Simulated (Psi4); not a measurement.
**M06-2X/cc-pVDZ run of C3H8S2 (methyl ethyl disulfide)**

Aim: the vertical singlet–triplet gap of C3H8S2 (methyl ethyl disulfide) at M06-2X/cc-pVDZ, from 2 runs. 

The results are computed with Psi4 1.11.

1 further run of the same task is left out (set aside as unsound or not needed).

### Step 1. The system as given

C3H8S2: 13 atoms, total charge 0, spin state singlet. SMILES: `CCSSC`. The coordinates come from a PBE0-D4/def2-TZVP relaxation. This is one conformer, not always the lowest.

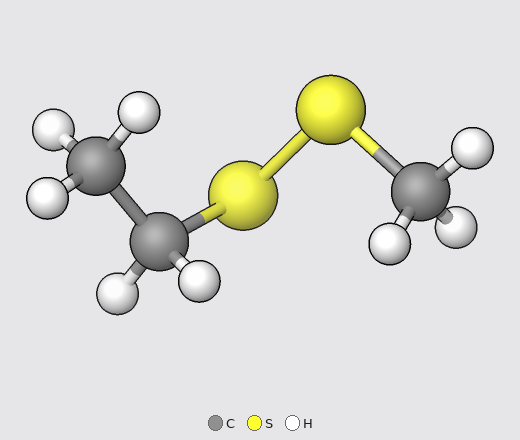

The structure, seen from a chosen angle (carbon grey, sulfur yellow, hydrogen white).

### Step 2. The energy at M06-2X/cc-pVDZ

The input, input.in:

```
memory 1600 MB

molecule mol {
  C     -0.754600    -1.111400     1.596000
  C      0.476600    -1.029400     0.722400
  S      0.129800    -1.112800    -1.058200
  S     -0.933400     0.575000    -1.424800
  C      0.348000     1.811000    -1.723300
  H     -1.434300    -0.285200     1.378000
  H     -1.291200    -2.047100     1.428500
  H     -0.479000    -1.054000     2.652700
  H      1.143700    -1.881700     0.888600
  H      1.055200    -0.124700     0.922000
  H     -0.173100     2.734700    -1.985900
  H      0.986200     1.506900    -2.551900
  H      0.946500     1.983900    -0.829200
  symmetry c1
  no_reorient
  no_com
}

set basis cc-pVDZ
set reference rks
set puream true
set e_convergence 1e-09
set d_convergence 1e-08
set scf_type pk
set dft_radial_points 99
set dft_spherical_points 590

E, wfn = energy("m06-2x", return_wfn=True)
oeprop(wfn, "DIPOLE", "MULLIKEN_CHARGES", "LOWDIN_CHARGES")
```

Run with:

```sh
psi4 input.in input.out -n 1
```

input.out:

```text
[...]
  Running in c1 symmetry.
[...]
  Nuclear repulsion =  299.650437936266201
[...]
  Multiplicity = 1
[...]
  Nalpha       = 29
  Nbeta        = 29
[...]
    Number of basis functions: 118
[...]
   @RKS iter   1:  -915.17986674972099   -1.71112e-01   5.65093e-03 DIIS/ADIIS
[...]
   @RKS iter  12:  -915.41998296785425   -7.16227e-12   4.94903e-09 DIIS
[...]
    Orbital Energies [Eh]
    ---------------------
    Doubly Occupied:
       1A    -89.930061     2A    -89.927228     3A    -10.577106
       4A    -10.573021     5A    -10.542810     6A     -8.274364
       7A     -8.271738     8A     -6.193141     9A     -6.190530
      10A     -6.189851    11A     -6.187098    12A     -6.185185
      13A     -6.182579    14A     -0.924180    15A     -0.868708
      16A     -0.793189    17A     -0.720513    18A     -0.645300
      19A     -0.535467    20A     -0.511098    21A     -0.495011
      22A     -0.488098    23A     -0.465555    24A     -0.433071
      25A     -0.424387    26A     -0.395990    27A     -0.366582
      28A     -0.290121    29A     -0.282854
[...]
  @RKS Final Energy:  -915.41998296785425
   => Energetics <=
    Nuclear Repulsion Energy =            299.6504379362662007
    One-Electron Energy =               -1855.0949242138160571
    Two-Electron Energy =                 673.6449797574190370
    DFT Exchange-Correlation Energy =     -33.6204764477233837
    Empirical Dispersion Energy =           0.0000000000000000
    VV10 Nonlocal Energy =                  0.0000000000000000
    Total Energy =                       -915.4199829678542528
[...]
 Multipole Moments:
 ------------------------------------------------------------------------------------
     Multipole            Electronic (a.u.)      Nuclear  (a.u.)        Total (a.u.)
 ------------------------------------------------------------------------------------
 L = 1.  Multiply by 2.5417464519 to convert [e a0] to [Debye]
 Dipole X            :         22.5590777          -22.0788042            0.4802736
 Dipole Y            :         18.8426484          -18.4263415            0.4163069
 Dipole Z            :         65.2345666          -64.7318125            0.5027541
 Magnitude           :                                                    0.8103924
[...]
  Mulliken Charges: (a.u.)
   Center  Symbol    Alpha    Beta     Spin     Total
       1     C     3.02793  3.02793  0.00000 -0.05587
       2     C     3.09223  3.09223  0.00000 -0.18446
       3     S     8.02401  8.02401  0.00000 -0.04801
       4     S     8.03185  8.03185  0.00000 -0.06370
       5     C     3.08429  3.08429  0.00000 -0.16858
       6     H     0.47221  0.47221  0.00000  0.05558
       7     H     0.47478  0.47478  0.00000  0.05045
       8     H     0.47788  0.47788  0.00000  0.04424
       9     H     0.46340  0.46340  0.00000  0.07319
      10     H     0.46755  0.46755  0.00000  0.06490
      11     H     0.46117  0.46117  0.00000  0.07765
[...]
```

Run time: 58 s. Hardware: 1 thread of AMD EPYC 9R45 (Zen 5), shared host; peak memory 0.85 GiB.

### Step 3. The triplet at the same level

The input, input.dat:

```
memory 1.6 GB

molecule system {
  0 3
  C     -1.42598733    -2.10024161     3.01600289
  C      0.90064347    -1.94528407     1.36513815
  S      0.24528645    -2.10288723    -1.99970819
  S     -1.76387036     1.08659252    -2.69248178
  C      0.65762469     3.42229401    -3.25656503
  H     -2.71043418    -0.53894989     2.60404260
  H     -2.44001437    -3.86845835     2.69947377
  H     -0.90517881    -1.99177134     5.01287649
  H      2.16127977    -3.55589765     1.67921063
  H      1.99403901    -0.23564885     1.74232749
  H     -0.32711159     5.16783403    -3.75280711
  H      1.86364790     2.84762830    -4.82239210
  H      1.78862578     3.74902766    -1.56696090
  units bohr
  symmetry c1
  no_reorient
  no_com
}

set {
  basis                cc-pVDZ
  reference            uks
  puream               true
  e_convergence        1e-09
  d_convergence        1e-08
  scf_type             pk
  dft_radial_points    99
  dft_spherical_points 590
  maxiter              200
}

E, wfn = energy('m06-2x', return_wfn=True)
oeprop(wfn, 'WIBERG_LOWDIN_INDICES', 'DIPOLE', 'LOWDIN_CHARGES')
```

Run with:

```sh
psi4 input.dat output.dat -n 1
```

output.dat:

```text
[...]
  Running in c1 symmetry.
[...]
  Nuclear repulsion =  299.650438285606810
[...]
  Multiplicity = 3
[...]
  Nalpha       = 30
  Nbeta        = 28
[...]
    Number of basis functions: 118
[...]
   @UKS iter   1:  -915.00778184791466    9.73095e-04   5.59188e-03 DIIS/ADIIS
[...]
   @UKS iter  19:  -915.25002139380695   -5.24096e-11   8.86634e-09 DIIS
[...]
   @S^2 Observed:                2.007215274E+00
[...]
    Orbital Energies [Eh]
    ---------------------
    Alpha Occupied:
       1A    -89.922316     2A    -89.918948     3A    -10.581991
       4A    -10.578469     5A    -10.551753     6A     -8.267270
       7A     -8.263981     8A     -6.187433     9A     -6.184659
      10A     -6.184315    11A     -6.181420    12A     -6.180695
      13A     -6.177423    14A     -0.935615    15A     -0.876829
      16A     -0.803008    17A     -0.729407    18A     -0.659364
      19A     -0.541564    20A     -0.520380    21A     -0.500987
      22A     -0.496463    23A     -0.475663    24A     -0.441276
      25A     -0.431001    26A     -0.406618    27A     -0.381480
      28A     -0.309890    29A     -0.306672    30A     -0.114205
    Alpha Virtual:
[...]
  @UKS Final Energy:  -915.25002139380695
   => Energetics <=
    Nuclear Repulsion Energy =            299.6504382856068105
    One-Electron Energy =               -1855.0356055506158555
    Two-Electron Energy =                 673.7618987325547550
    DFT Exchange-Correlation Energy =     -33.6267528613527134
    Empirical Dispersion Energy =           0.0000000000000000
    VV10 Nonlocal Energy =                  0.0000000000000000
    Total Energy =                       -915.2500213938069464
[...]
 Multipole Moments:
 ------------------------------------------------------------------------------------
     Multipole            Electronic (a.u.)      Nuclear  (a.u.)        Total (a.u.)
 ------------------------------------------------------------------------------------
 L = 1.  Multiply by 2.5417464519 to convert [e a0] to [Debye]
 Dipole X            :         22.6325583          -22.0788041            0.5537542
 Dipole Y            :         18.9027102          -18.4263415            0.4763687
 Dipole Z            :         65.3493532          -64.7318126            0.6175406
 Magnitude           :                                                    0.9565183
[...]
```

Run time: 2.2 min. Hardware: 1 thread of AMD EPYC 9R45 (Zen 5), shared host; peak memory 0.84 GiB.

### Step 4. Outcome

Level: M06-2X/cc-pVDZ.

| quantity | value |
| --- | --- |
| singlet: total energy | -915.41998 Eh |
| singlet: dipole moment | 2.06 D |
| singlet: HOMO energy | -7.70 eV |
| singlet: LUMO energy | 1.13 eV |
| singlet: HOMO–LUMO gap | 8.83 eV |
| triplet: total energy | -915.25002 Eh |
| triplet: dipole moment | 2.43 D |
| triplet: HOMO energy (highest over α and β) | -3.11 eV |
| triplet: ⟨S²⟩ | 2.007 |
| vertical energy of the triplet above the singlet | 4.625 eV |

**Reading.** At this shape the triplet lies 4.62 eV (107 kcal/mol) above the singlet. Mulliken charges (singlet) run from -0.18 on C2 to +0.08 on H12.
